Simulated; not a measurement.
# Dielectric response of CaF2 (111) films, part 4 of 5

Aim: the electronic and static ε of fluorite CaF2 (111) from films of several thicknesses in a field.

Plane-wave DFT, PBE, built-in PAW (the session's first sound run).

So far, equivalent conductor thickness p/(ε₀AE) (Å): step 5 (response with the atoms held, 6 atoms, units 2) 3.75; step 8 (ions relaxed) 6.29; step 12 (9 atoms, units 3) 5.55; step 15 (9 atoms, units 3, ions relaxed) 9.15; step 19 (15 atoms, units 5) 9.14.

## Step 21: Relaxing in the field, 15 atoms, units 5, field -0.05 V/Å

The opposite sign, again from the field-free geometry; the difference of the two cancels what relaxes without a field.

Contents of input.yaml:

```yaml
crystal:
  lattice:
    - [3.8608030283, -2.9e-09, 0.0]
    - [-1.9304015116, 3.3435535029, 0.0]
    - [0.0, 0.0, 32.185496114]
  atoms:
    - { symbol: F, position: [0.6666666667, 0.3333333333, 0.2750386603] }
    - { symbol: Ca, position: [0.3333333333, 0.6666666667, 0.3007793832] }
    - { symbol: F, position: [0.0, 0.0, 0.3260360706] }
    - { symbol: F, position: [0.3333333333, 0.6666666667, 0.3748614852] }
    - { symbol: Ca, position: [0.0, 0.0, 0.4001512348] }
    - { symbol: F, position: [0.6666666667, 0.3333333333, 0.4252997318] }
    - { symbol: F, position: [0.0, 0.0, 0.4748585094] }
    - { symbol: Ca, position: [0.6666666667, 0.3333333333, 0.4999999994] }
    - { symbol: F, position: [0.3333333333, 0.6666666667, 0.5251414906] }
    - { symbol: F, position: [0.6666666667, 0.3333333333, 0.5747002689] }
    - { symbol: Ca, position: [0.3333333333, 0.6666666667, 0.5998487648] }
    - { symbol: F, position: [0.0, 0.0, 0.6251385153] }
    - { symbol: F, position: [0.3333333333, 0.6666666667, 0.6739639299] }
    - { symbol: Ca, position: [0.0, 0.0, 0.6992206164] }
    - { symbol: F, position: [0.6666666667, 0.3333333333, 0.7249613393] }
kpoints:
  mp_grid: { grid: [12, 12, 1] }
hamiltonian:
  xc: pbe
scf:
  occupations: { method: fixed }
  convergence: { dr2_threshold: 1.0e-10 }
efield:
  axis: 3
  dipole_correction: true
  ramp_position: 0.97
  ramp_width: 0.06
  amplitude: -0.05
relax:
  f_tol: 0.0006
  max_steps: 70
output:
  write_potential: true
  write_density: true
  volumetric_format: npy
```

Command:

```
$ dft run input.yaml --threads 4 --pin off --max-ram 12288MiB --backend cpu --events-out ev --progress --plain --runs-dir out
```

Numbers of over 12 decimals in the logs are rounded to 6 here.

Output:

```text
[...]
Crystal: 15 atoms, lattice volume = 415.476 Å³
Basis set: ecut = 420 eV, 8195 PW (Γ), exchange–correlation on 54×54×432 points (8 copies of the dense FFT grid, shifted against one another)
Bands: 75, of which v1, the nominal top of the filled ones, is band 60 counted from 1 (59 counted from 0)
Symmetry: 6 space group operations
k-points: 19 of 144 (time reversal used)
[...]
- { symbol: Ca, position: [0.666667, 0.333333, 0.499916] }
    - { symbol: F, position: [0.333333, 0.666667, 0.525173] }
    - { symbol: F, position: [0.666667, 0.333333, 0.574729] }
    - { symbol: Ca, position: [0.333333, 0.666667, 0.599764] }
    - { symbol: F, position: [0, 0, 0.625165] }
    - { symbol: F, position: [0.333333, 0.666667, 0.673996] }
    - { symbol: Ca, position: [-1.3564016129046827e-19, 0, 0.699133] }
    - { symbol: F, position: [0.666667, 0.333333, 0.725053] }
[key lines of the parts left out:]
SCF converged after 7 iterations
Free energy (F): -17198.483677 eV
Fermi energy:    -2.448617 eV
Dipole field:    D = -0.023104 V/Å  (p = -0.053048 e·Å, saw-weighted, corrected)
```

Run time: 50 s. Hardware: 4 threads of Arm Neoverse V1, shared host; peak memory 1.1 GiB; 3.3 min of CPU time.

The relaxation took 3 steps and lowered the energy by 5.1e-4 eV; the largest force on the free atoms ends at 4.8e-4 eV/Å.

The dipole is -0.0530 e·Å, and the gap on the mesh 6.693 eV.

## Step 22: Response with the atoms relaxed, 15 atoms, units 5

This step: plane-wave DFT, PBE, built-in PAW; response to a field along the normal, atoms relaxed.

Local field over the applied field, running mean. From the potentials at -0.05 and 0.05 V/Å; running mean over 3.152 Å, taken twice. Local field over applied field against z:

| z (Å) | local field over applied field |
| --- | --- |
| 4 | 0.988 |
| 5 | 0.986 |
| 6 | 0.932 |
| 7 | 0.783 |
| 8 | 0.501 |
| 9 | 0.283 |
| 10 | 0.0955 |
| 11 | 0.0994 |
| 12 | 0.0861 |
| 13 | 0.108 |
| 14 | 0.110 |
| 15 | 0.110 |
| 16 | 0.107 |
| 17 | 0.110 |
| 18 | 0.109 |
| 19 | 0.110 |
| 20 | 0.0882 |
| 21 | 0.0987 |
| 22 | 0.0969 |
| 23 | 0.228 |
| 24 | 0.457 |
| 25 | 0.727 |
| 26 | 0.929 |
| 27 | 0.974 |
| 28 | 0.998 |

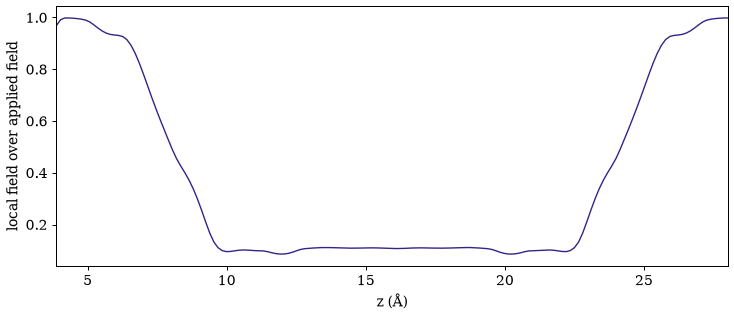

Local field over applied field against z.

The induced dipole is that of a conductor 14.87 Å thick.

## Step 23: Electronic ε from the series

This step: plane-wave DFT, PBE, built-in PAW; permittivity from the thickness series, atoms held.

Each added layer adds t(1 − 1/ε) to the dipole term, so the slope against thickness gives ε without a choice of where the film ends.

This step gave:

```yaml
slope: 0.5582
intercept_of_the_fit: 1.052 Å
eps_of_the_interior: 2.263
```

The equivalent conductor thickness by distance between the outer atoms:

| distance between the outer atoms (Å) | equivalent conductor thickness (Å) |
| --- | --- |
| 4.84 | 3.75 |
| 8.05 | 5.55 |
| 14.48 | 9.14 |

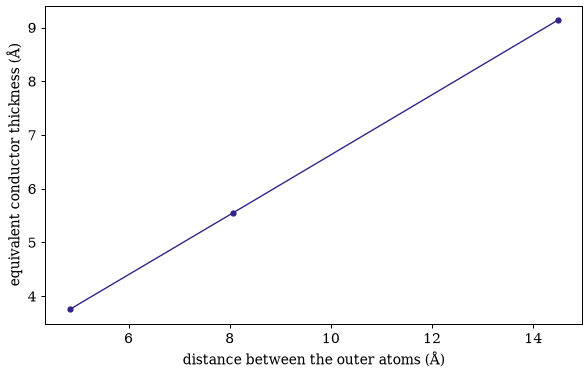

Equivalent conductor thickness, plotted against distance between the outer atoms.

By hand, from the thinnest and the thickest film: slope = (9.136 − 3.754) / (14.481 − 4.838) = 0.558, so ε = 1/(1 − 0.558) = 2.26.

## Step 24: Static ε from the series

This step: plane-wave DFT, PBE, built-in PAW; permittivity from the thickness series, atoms relaxed.

The same fit for the relaxed films. The nearer its slope lies to 1, the more ε hangs on small errors.

This step gave:

```yaml
slope: 0.8907
intercept_of_the_fit: 1.975 Å
eps_of_the_interior: 9.147
```

The equivalent conductor thickness by distance between the outer atoms:

| distance between the outer atoms (Å) | equivalent conductor thickness (Å) |
| --- | --- |
| 4.84 | 6.29 |
| 8.06 | 9.15 |
| 14.48 | 14.9 |

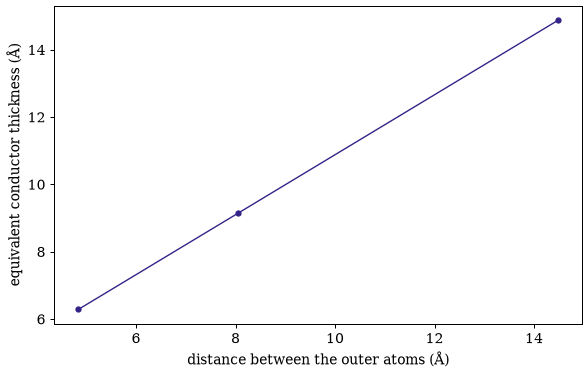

Equivalent conductor thickness, plotted against distance between the outer atoms.

By hand, from the thinnest and the thickest film: slope = (14.872 − 6.286) / (14.481 − 4.840) = 0.891, so ε = 1/(1 − 0.891) = 9.14. One nm of such a film has the capacitance of 3.9/9.14 = 0.43 nm of SiO₂ (its equivalent oxide thickness).

## Step 25: The bulk crystal

This step: plane-wave DFT, PBE, built-in PAW.

System of this step: fluorite CaF2. Symmetry: Fm-3m, No. 225, cubic system. The conventional cell has a = 5.460 Å, b = 5.460 Å, c = 5.460 Å, α = 90.00°, β = 90.00°, γ = 90.00°. Nearest to Ca lie 8 F at 2.36 Å. F has 4 Ca at 2.36 Å nearest. Farther neighbours and most contacts between anions are not listed.

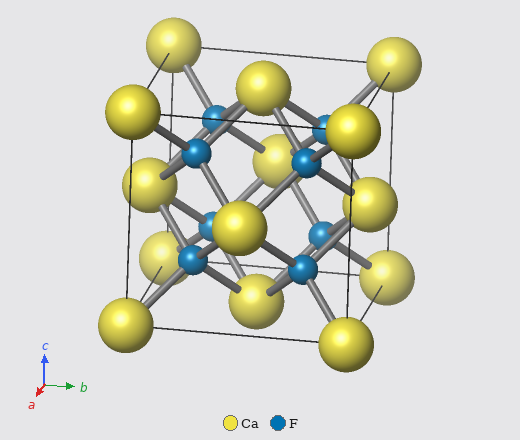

The cell of this step (calcium yellow, fluorine blue). Some periodic images of atoms are drawn too.

Band edges are better read in the bulk than in a thin slab, where confinement and surface states shift them. The bulk run gives them against its mean potential.

Contents of input.yaml:

```yaml
crystal:
  lattice:
    - [0.0, 2.73, 2.73]
    - [2.73, 0.0, 2.73]
    - [2.73, 2.73, 0.0]
  atoms:
    - { symbol: Ca, position: [0.0, 0.0, 0.0] }
    - { symbol: F, position: [0.25, 0.25, 0.25] }
    - { symbol: F, position: [0.75, 0.75, 0.75] }
kpoints:
  mp_grid: { grid: [10, 10, 10] }
  band_path: { path: [VBM, CBM], npoints: 1 }
hamiltonian:
  xc: pbe
scf:
  occupations: { method: fixed }
  convergence: { dr2_threshold: 1.0e-09 }
output:
  eigenvalues: true
checkpoint:
  write: bulk.run
  compress: false
  write_wavefunctions: false
```

Output:

```text
[...]
Crystal: 3 atoms, lattice volume = 40.693 Å³
Basis set: ecut = 420 eV, 821 PW (Γ)
Bands: 16, of which v1, the nominal top of the filled ones, is band 12 counted from 1 (11 counted from 0)
Symmetry: 48 space group operations
[...]
k-points: 47 of 1000
[...]
SCF iter   1: F=—  HF=-3439.802923 eV  |F-HF|=—  |Δ(HF+E_count)|=         —  Δρ=9.83e-4  dr2=2.60e-4  ethr=1.77e-3  ⟨swp⟩=4.4  Hψ=3791  notcnv=0  defer=43
[...]
SCF iter   8: F=-3439.803183 eV  HF=-3439.803183 eV  |F-HF|=4.09e-10  |Δ(HF+E_count)|=  8.10e-10  Δρ=1.09e-6  dr2=4.54e-10  ethr=4.17e-12  ⟨swp⟩=4.0  Hψ=2832  notcnv=0
SCF 1 converged in 8 iterations: F = -3439.803183 eV  dr2 = 4.54e-10
[...]
SCF converged after 8 iterations
Free energy (F): -3439.803183 eV
[...]
Internal energy: -3439.803183 eV  (E = F + TS)
E sigma→0 (E₀):  -3439.803183 eV
Fermi energy:    3.336878 eV
[...]
--- Band table (eV; the first three rows and the last of 47) ---
  k-point 0: bands = [... 8 lower, 1.2299, 3.0821, 3.0821, 3.0821, 10.6445, 12.5126, 12.5126, 14.5717]
  k-point 1: bands = [... 8 lower, 1.3134, 2.9621, 3.0352, 3.0352, 10.9066, 12.5339, 12.5339, 14.4719]
  k-point 2: bands = [... 8 lower, 1.5277, 2.6801, 2.9101, 2.9101, 11.5634, 12.5890, 12.5890, 14.2662]
  k-point 46: bands = [... 8 lower, 2.1014, 2.4973, 3.0481, 3.2584, 11.7518, 13.1260, 13.1311, 13.4723]
```

Elapsed: 1 s, on 4 threads; peak memory 0.32 GiB; 3.2 s of CPU time.

This step gave:

| Quantity | Value |
| --- | --- |
| gap on the k-mesh | 7.308 eV |
| gap along the path | 7.308 eV |
| smallest direct gap along the path | 7.562 eV |
| gap, the smaller of path and mesh | 7.308 eV |

The gap is 7.31 eV.

## Step 26: Band edges against the vacuum, levels PBE

This step: plane-wave DFT, PBE, built-in PAW; band edges against the vacuum, bulk levels by PBE.

System of this step: CaF2 (111), 5 units. The cell holds 15 atoms: 10 F and 5 Ca. Cell: a = 3.861 Å, b = 3.861 Å, c = 32.185 Å, α = 90.0°, β = 90.0°, γ = 120.0°. It derives from CaF2 (fluorite CaF2). Vacuum lies along c.

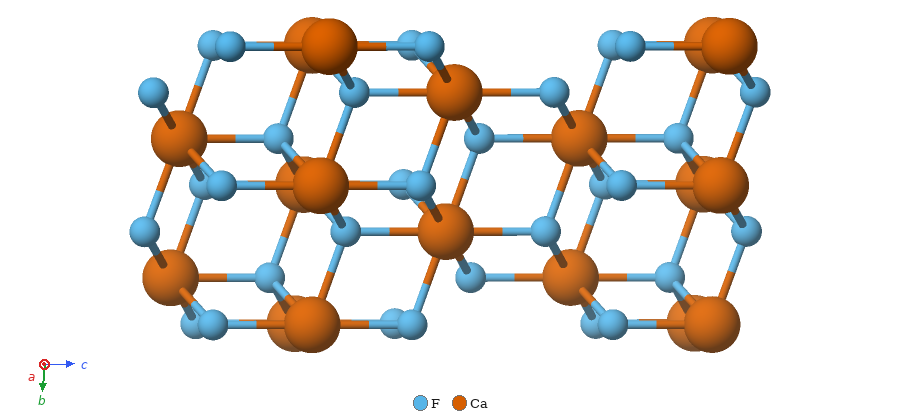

The cell of this step (fluorine blue, calcium orange). 1×2×1 cells are drawn. Some periodic images of atoms are drawn too.

The averaged potential in the middle of the thickest slab ties the bulk's levels to the vacuum level.

Contents of align.yaml:

```yaml
surface:
  bulk: { run: bulk.run }
  slab: { run: rel5.run, axis: 3 }
  face: plus
  period: 3.15233
```

Command:

```
$ dft align-bands align.yaml -- --threads 4 --pin off
```

Output:

```text
plus face
ionisation energy 8.108 eV
electron affinity 0.800 eV
  bulk: levels by pbe on the potential of pbe; from 14.52 to 17.67 Å its average varies by 0.2102 eV and climbs by +0.0000; the bulk's density to 1.94 % (its layers are strained against the bulk's: take a thicker slab or side, or run the bulk at their strain); the bulk's run parts from the cell's at basis.xc_grid, basis.xc_grid of the levels' run
  vacuum: slopes by 0.0000 eV/Å; line-up 8.2515 eV
  the slab's own level stands -0.039 eV from the bulk's
  of the slab's run: its band edges are its mesh's, and a band can turn off it. A run with kpoints.band_path: { path: [VBM, CBM], npoints: 1 } finds the zone's; the potential's macroscopic average varies by 0.2102 eV from 14.517 to 17.669 Å, more than 0.03 eV: the crystal is too thin there to have an interior, or the window reaches out of it, or the period is not the layers'
```

Wall time 2.6 s (4 threads).

Numbers from this step:

```
ionisation energy : 8.108 eV
electron affinity : 0.8004 eV
slab level shift  : -0.03939 eV
```

Check by hand: ionisation energy less affinity, 8.11 − (0.80) = 7.31 eV, is the bulk gap at this level.

The program warns that the averaged potential varies by 0.21 eV in the slab's middle, which these edges carry as an error.

## Step 27: The bulk with HSE06

This step: plane-wave DFT, HSE06, built-in PAW.

System of this step: fluorite CaF2. The structure is cubic, space group Fm-3m (No. 225). The conventional cell has a = 5.460 Å, b = 5.460 Å, c = 5.460 Å, α = 90.00°, β = 90.00°, γ = 90.00°. Ca has 8 F at 2.36 Å nearest. Nearest to F lie 4 Ca at 2.36 Å. Farther neighbours and most contacts between anions are not listed.

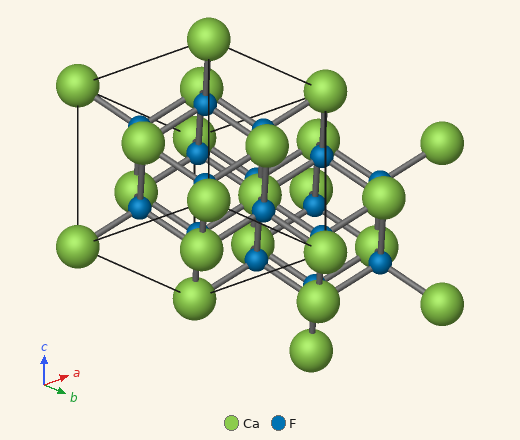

The cell of this step (calcium green, fluorine blue). 1×2×1 conventional cells are drawn. Some periodic images of atoms are drawn too.

A hybrid functional removes part of the gap error, and is affordable in the small bulk cell.

input.yaml, the sections that differ from step 25:

```yaml
kpoints:
  mp_grid: { grid: [6, 6, 6] }
hamiltonian:
  xc: hse06
scf:
  occupations: { method: fixed }
  convergence: { dr2_threshold: 1.0e-08 }
checkpoint:
  write: bulk-hse.run
  compress: false
  write_wavefunctions: false
# crystal, output: as in step 25
```

Command:

```
$ dft run input.yaml --threads 4 --pin off --max-ram 12288MiB --backend cpu --events-out ev --progress --plain --runs-dir out
```

Output:

```text
[...]
davidson cushion auto → on  (no smearing: the cushion is to keep the highest requested band from converging to the state above it; pin scf.eigensolver.cushion to override)
Crystal: 3 atoms, lattice volume = 40.693 Å³
Basis set: ecut = 420 eV, 821 PW (Γ)
Bands: 16, of which v1, the nominal top of the filled ones, is band 12 counted from 1 (11 counted from 0)
Symmetry: 48 space group operations
[...]
k-points: 16 of 216
[...]
SCF iter   1: F=—  HF=-3439.803315 eV  |F-HF|=—  |Δ(HF+E_count)|=         —  Δρ=5.91e-4  dr2=4.94e-5  ethr=1.77e-3  ⟨swp⟩=2.0  Hψ=1924  notcnv=0
[...]
SCF iter   2: F=-3439.803646 eV  HF=-3439.803561 eV  |F-HF|=8.47e-5  |Δ(HF+E_count)|=   2.46e-4  Δρ=2.65e-4  dr2=4.98e-6  ethr=2.06e-7  ⟨swp⟩=4.7  Hψ=922  notcnv=0
SCF 1 stopped early in 2 iterations: F = -3439.803646 eV  dr2 = 4.98e-6
[...]
Exchange kernel: α = 0.2500, screened, ω = 0.2079 Å⁻¹, Wigner–Seitz truncation, v(0) = 1046.4395 eV·Å³, q-mesh 6×6×6, nearest image of the exchange supercell L = 23.16 Å, pair-density grid 18×18×18, without the augmentation charges, whose exchange is taken in its separable form by FFT convolution over the k-point mesh (sized by the pseudopotential files, 24×24×24 at the most), smooth part of the exact exchange by density-matrix convolution
Frozen-core exchange: fock
SCF iter   1: F=—  HF=-3440.378932 eV  |F-HF|=—  |Δ(HF+E_count)|=         —  Δρ=9.66e-3  dr2=4.72e-2  ethr=2.08e-7  ⟨swp⟩=7.8  Hψ=1501  notcnv=0
[...]
SCF iter   7: F=-3440.370484 eV  HF=-3440.370484 eV  |F-HF|=5.08e-9  |Δ(HF+E_count)|=   3.43e-5  Δρ=1.12e-5  dr2=3.03e-7  ethr=9.57e-10  ⟨swp⟩=5.1  Hψ=1124  notcnv=0
SCF 2 stopped early in 7 iterations: F = -3440.370484 eV  dr2 = 3.03e-7
[...]
hybrid outer 1: dexx = +9.803e-3 eV, tail = 1.43e-5 eV
[...]
Frozen-core exchange: fock
SCF iter   1: F=—  HF=-3440.370645 eV  |F-HF|=—  |Δ(HF+E_count)|=         —  Δρ=7.53e-5  dr2=1.70e-6  ethr=2.98e-7  ⟨swp⟩=3.2  Hψ=696  notcnv=0
[...]
SCF iter   3: F=-3440.370644 eV  HF=-3440.370644 eV  |F-HF|=3.59e-9  |Δ(HF+E_count)|=   1.85e-7  Δρ=3.74e-6  dr2=4.92e-9  ethr=1.43e-10  ⟨swp⟩=4.5  Hψ=815  notcnv=0
SCF 3 converged in 3 iterations: F = -3440.370644 eV  dr2 = 4.92e-9
hybrid outer 2: dexx = +2.885e-7 eV, tail = 1.64e-8 eV, Δε = 9.97e-4 eV (about 3.54e-5 eV left of the loop's levels)
hybrid SCF converged: 2 outer / 10 inner (+2 warm-up), last move |dexx| = 2.88e-7 eV, tail = 1.64e-8 eV
[...]
Free energy (F): -3440.370644 eV
Frozen-core exchange: fock
[...]
Internal energy: -3440.370644 eV  (E = F + TS)
E sigma→0 (E₀):  -3440.370644 eV
Fermi energy:    1.725766 eV
[...]
--- Band table (eV; the first three rows and the last of 16) ---
  k-point 0: bands = [... 8 lower, -0.4672, 1.4586, 1.4586, 1.4586, 11.1022, 13.5369, 13.5369, 15.8086]
  k-point 1: bands = [... 8 lower, -0.2431, 1.1611, 1.3321, 1.3321, 11.7861, 13.5909, 13.5909, 15.5433]
  k-point 2: bands = [... 8 lower, 0.1899, 0.6529, 1.0415, 1.0415, 13.1191, 13.7031, 13.7031, 15.1924]
  k-point 15: bands = [... 8 lower, 0.3017, 0.9876, 1.4227, 1.6611, 12.4338, 14.1085, 14.3098, 14.7206]
```

Wall time 5.1 s (4 threads); peak memory 1.1 GiB.

Numbers from this step:

* gap on the k-mesh: 9.376 eV

The gap is 9.38 eV.

## Step 28: Band edges against the vacuum, levels HSE06

This step: plane-wave DFT, PBE, built-in PAW; band edges against the vacuum, bulk levels by HSE06.

System of this step: CaF2 (111), 5 units. The cell holds 15 atoms: 10 F and 5 Ca. Cell: a = 3.861 Å, b = 3.861 Å, c = 32.185 Å, α = 90.0°, β = 90.0°, γ = 120.0°. It derives from CaF2 (fluorite CaF2). Vacuum lies along c.

The same line-up with the hybrid's levels.

Contents of align.yaml:

```yaml
surface:
  bulk: { run: bulk.run, levels_from: { run: bulk-hse.run } }
  slab: { run: rel5.run, axis: 3 }
  face: plus
  period: 3.15233
```

Command:

```
$ dft align-bands align.yaml -- --threads 4 --pin off
```

Output:

```text
plus face
ionisation energy 9.719 eV
electron affinity 0.343 eV
  bulk: levels by hse06 on the potential of pbe; from 14.52 to 17.67 Å its average varies by 0.2102 eV and climbs by +0.0000; the bulk's density to 1.94 % (its layers are strained against the bulk's: take a thicker slab or side, or run the bulk at their strain); the bulk's run parts from the cell's at basis.xc_grid, basis.xc_grid of the levels' run
  vacuum: slopes by 0.0000 eV/Å; line-up 8.2515 eV
  of the bulk's run: of the levels' run: its band edges are its mesh's, and a band can turn off it. A run with kpoints.band_path: { path: [VBM, CBM], npoints: 1 } finds the zone's; its band edges are of a coarser mesh than the slab's or the interface's, whose density can shift them: a run under levels_from is taken as it is
[...]
```

Run time: 0.09 s. Hardware: 4 threads.

Numbers from this step:

| Property | Result |
| --- | --- |
| ionisation energy | 9.719 eV |
| electron affinity | 0.3427 eV |

Check by hand: ionisation energy less affinity, 9.72 − (0.34) = 9.38 eV, is the bulk gap at this level.

The program warns that the averaged potential varies by 0.21 eV in the slab's middle, which these edges carry as an error.

(Part 4 of 5 ends here.)

[Logs are printed without paths, hosts, clocks, repeated set-up lines and the standing remarks that a program may print on its own settings, such as how far it seeks lower states.]

[Hosts, paths, dates, database ids (printed as entryN), source tags and the programs' standing remarks are cut or masked in the printed files.]

[Maps of the electrostatic potential energy from the program leave out the sawtooth potential of an applied field or a dipole correction, so their vacuum need not be flat; planar profiles and work functions include it.]
